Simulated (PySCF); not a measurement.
**C₈H₈O₂ (SMILES CC(=O)Oc1ccccc1): density, localisation and related maps**

The calculation's input:

```
{"job": {"xc": "PBE0", "basis": "pcSseg-1", "solvent": "chloroform", "kind": "nmr", "pop": true}, "charge": 0, "multiplicity": 1}
C      3.470635     0.000918     0.086104
C      2.149634     0.084492    -0.618522
O      1.932494     0.706294    -1.619823
O      1.231506    -0.647580     0.053109
C     -0.086934    -0.800696    -0.318162
C     -0.791691     0.065902    -1.155974
C     -2.139298    -0.195246    -1.406751
C     -2.780050    -1.293948    -0.839758
C     -2.062186    -2.149150    -0.003501
C     -0.718712    -1.904363     0.258094
H      3.767258    -1.049773     0.214646
H      4.226737     0.544206    -0.491138
H      3.380127     0.439204     1.091821
H     -0.292515     0.916698    -1.612193
H     -2.693137     0.480630    -2.062942
H     -3.835112    -1.484033    -1.047956
H     -2.550353    -3.014804     0.450092
H     -0.136138    -2.556041     0.911870
```

Launched as:

```sh
OMP_NUM_THREADS=1 python ens_run.py task.json out
```

Geometry: PBE0-D3(BJ)/def2-SVP.

The calculation used PBE0/pcSseg-1, SCF density, in a chloroform solvent model, non-relativistic (PySCF 2.14.0).

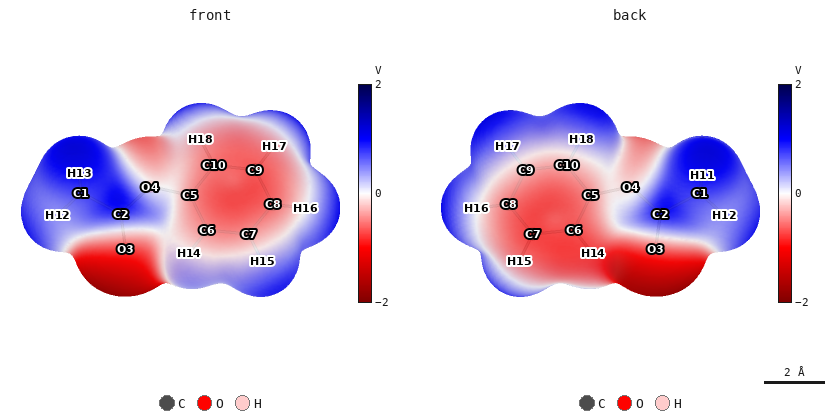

Figure 1. The molecular electrostatic potential painted on the density surface at 0.002 e/bohr³, seen from the front and from behind; red is negative and blue positive.

**Which sites attract a positive test charge, and which a negative one?**

A positive charge is drawn to the negative regions and a negative charge to the positive ones. The most negative region (about −1.7 V) lies over O3, the most positive (about +1.1 V) over H11 and H13. O3 is a likely acceptor of a hydrogen bond.

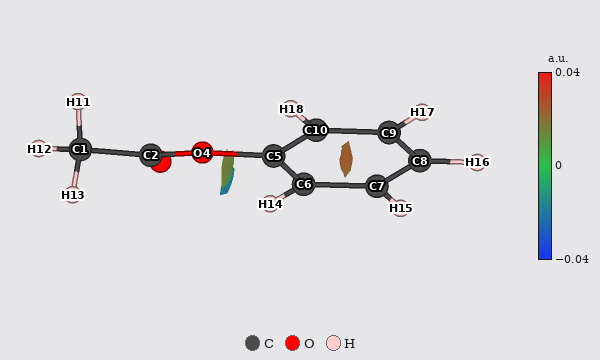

Figure 2. Non-covalent interaction (NCI) plot: the surface where the reduced density gradient is 0.4, for densities under 0.05 a.u., coloured by sign(λ₂)ρ; seen at an oblique angle.

**Which non-covalent interactions does the plot reveal?**

- H14···O3 (2.2 Å): a weak contact, attractive (blue-green) on one side and crowded (olive to red) on the other
- Inside the ring or cage of C5, C6, C7, C8, C9 and C10: steric crowding (red)

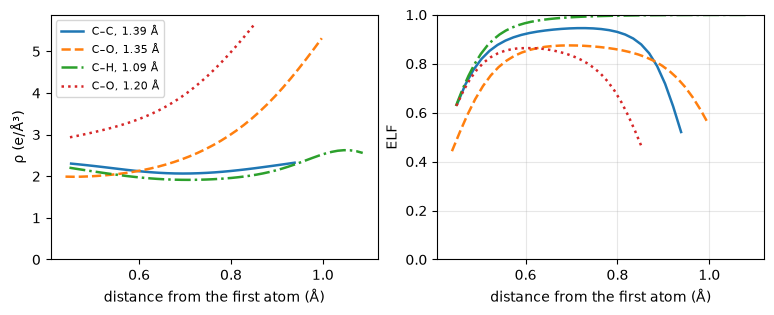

Figure 3. Total electron density and ELF along straight lines between neighbouring atoms. The curves leave out the atomic cores.

**Compare the contacts.**

C–C (1.39 Å): ρ at the midpoint is about 2.1 e/Å³; the ELF peaks at about 0.95 between the atoms: localised, covalent bonding.
C–O (1.35 Å): ρ at the midpoint is about 2.3 e/Å³, with its minimum of 2 e/Å³ about 0.5 Å from C; the ELF peaks at about 0.85 between the atoms; a shared but strongly polarised pair.
C–H (1.09 Å): the density is about 2 e/Å³ at the midpoint; the ELF climbs to about 1 towards the hydrogen, as it does in any bond to H: an ordinary covalent bond to hydrogen.
C–O (1.20 Å): ρ is about 3.4 e/Å³ halfway; the ELF peaks at about 0.85 between the atoms (a multiple bond).

The PBE0/pcSseg-1 NMR shielding run behind this (18 atoms in its input) needed 39 s on one thread of Arm Neoverse V2, with a peak memory of 1.1 GiB. The host was shared with other jobs, which can slow a run.
